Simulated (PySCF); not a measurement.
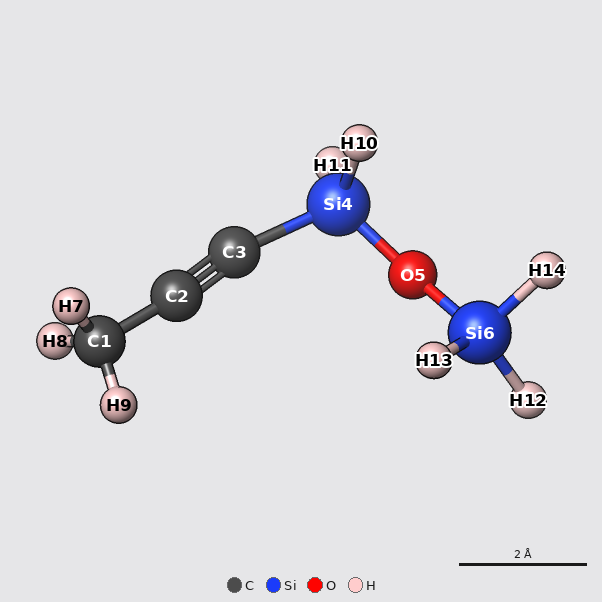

The view is orthographic, and the bar gives the scale. Geometry: a frame of a GFN2-xTB molecular-dynamics simulation, not a minimum.

Write Cartesian coordinates in Å in the frame of the picture: x to the right, y up, z towards the viewer, origin at the mean of the atomic positions.

```xyz
14
C3H8OSi2
C   -3.17  -0.78   0.48
C   -1.94  -0.06   0.05
C   -1.03   0.63  -0.39
Si   0.62   1.39  -0.82
O    1.80   0.28  -0.70
Si   2.86  -0.64   0.15
H   -3.61  -0.22   1.23
H   -3.87  -0.77  -0.39
H   -2.86  -1.79   0.78
H    0.96   2.37   0.37
H    0.53   2.02  -2.13
H    3.63  -1.71  -0.64
H    2.14  -1.08   1.37
H    3.93   0.35   0.64
```

Run time: the PBE0/pcSseg-1 NMR shielding run behind this (14 atoms in its input) took 40 s of wall time on one thread (processor not recorded).
